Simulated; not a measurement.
## What a change does: single-point calculation on CH3BrGe

System: CH3BrGe, SMILES [CH3][Ge][Br].
Method of run A: RKS PBE0-D4/def2-TZVPP.

The geometry comes from this level: PBE0-D4/def2-TZVP. Text and figures count atoms from 1; the logs count them from 0 in places.

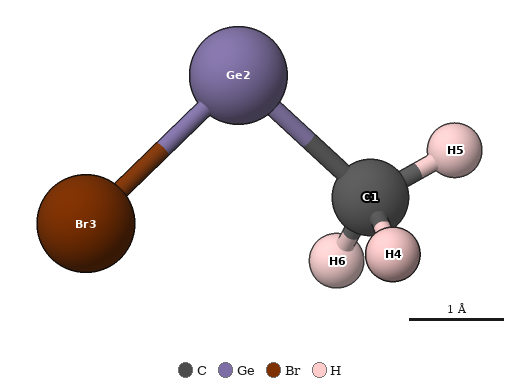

Fig. 1: The input geometry (ball-and-stick view, seen at a tilt; atoms are numbered from 1 in the order of the input). Sticks mark near contacts. Bond lengths as drawn: Br–Ge 2.36 Å, C–Ge 1.98 Å and C–H 1.09 Å.

The input, run A:
```yaml
crystal:
  periodic: [false, false, false]
  atoms:
    - {symbol: C, position_ang: [-0.427645, 0.399023, -0.270724]}
    - {symbol: Ge, position_ang: [0.170794, -0.356330, 1.464641]}
    - {symbol: Br, position_ang: [1.884391, -1.715078, 0.583775]}
    - {symbol: H, position_ang: [0.401590, 0.936157, -0.741181]}
    - {symbol: H, position_ang: [-1.269745, 1.080840, -0.133552]}
    - {symbol: H, position_ang: [-0.717286, -0.408611, -0.949159]}
basis:
  gaussian: {orbitals: def2-TZVPP}
hamiltonian: {xc: pbe0, dispersion: d4}
output: {orbitals: {seedname: orbitals}}
```

Hardware: 2 CPU threads, shared host.

Output (run A):
```
Functional definition: PBE0
  parameter a = 0.25
  parameter kappa = 0.804
  parameter beta = 0.06672455060314922
  exchange = (1 - a)*pbe_x(kappa = kappa, mu = beta*pi^2/3) + a*exact_x
  correlation = pbe_c(beta = beta)
1171 factors; their error is unknown
mean field evaluation 1: about -127628.0387 eV, gradient 5.4e1 eV
mean field evaluation 2: about -127622.1056 eV, gradient 6.7e1 eV
mean field evaluation 4: about -127634.4869 eV, gradient 2.7e0 eV
mean field evaluation 8: about -127634.5022 eV, gradient 3.5e-2 eV
mean field evaluation 16: about -127635.2057 eV, gradient 6.6e-5 eV
mean field -127635.20571176 eV, -4690.5072956574 hartree, gradient 6.6e-5 eV, S^2 0.000000; 0 other end points of the search recorded, 0 dependent functions left out
reference -127635.20573694 eV, -4690.5072965828 hartree; 38, 38 occupied and 131, 131 virtual orbitals, 1171 factors
Total energy: -127635.31646943 eV, -4690.5113659268 hartree
```

The input of run B differs as follows (lines with − go, lines with + come):
```diff
-  gaussian: {orbitals: def2-TZVPP}
+  gaussian: {orbitals: def2-SVP}
```

How does run B compare with run A?

The total energy of run B is 388.8 kcal/mol higher, which measures the change of settings and not a stability. The HOMO goes from −6.82 to −6.75 eV. The basis functions go from 169 to 93.

Output (run B):
```
Functional definition: PBE0
  parameter a = 0.25
  parameter kappa = 0.804
  parameter beta = 0.06672455060314922
  exchange = (1 - a)*pbe_x(kappa = kappa, mu = beta*pi^2/3) + a*exact_x
  correlation = pbe_c(beta = beta)
921 factors; integrals over basis functions are off by at most 1.2e-3 eV
mean field evaluation 1: about -127613.3235 eV, gradient 4.5e1 eV
mean field evaluation 2: about -127609.4406 eV, gradient 5.6e1 eV
mean field evaluation 4: about -127618.3031 eV, gradient 1.5e0 eV
mean field evaluation 8: about -127618.3456 eV, gradient 4.5e-2 eV
mean field -127618.34562675 eV, -4689.8876989617 hartree, gradient 5.7e-5 eV, S^2 0.000000; 0 other end points of the search recorded, 0 dependent functions left out
reference -127618.34564981 eV, -4689.8876998090 hartree; 38, 38 occupied and 55, 55 virtual orbitals, 921 factors
Total energy: -127618.45638230 eV, -4689.8917691530 hartree
```

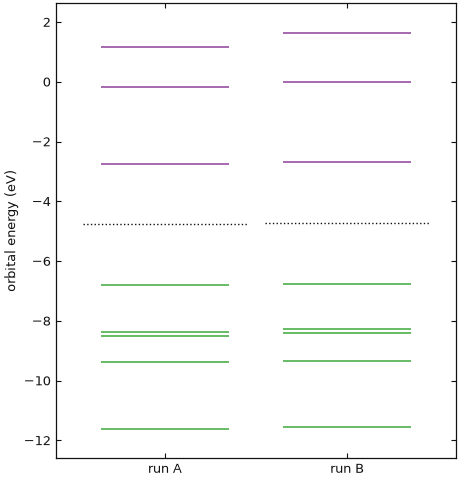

Fig. 2: The five highest filled and three lowest empty orbital energies of the two runs; the dotted lines part filled from empty levels. The HOMO–LUMO gap is 4.08 eV in run A and 4.05 eV in run B.

The two runs side by side:

```csv
quantity,run A,run B
outcome,converged,converged
total energy (hartree),−4690.511366,−4689.891769
HOMO (eV),−6.82,−6.75
LUMO (eV),−2.74,−2.70
basis functions,169,93
wall time (shared host),2.2 s,1.5 s
```
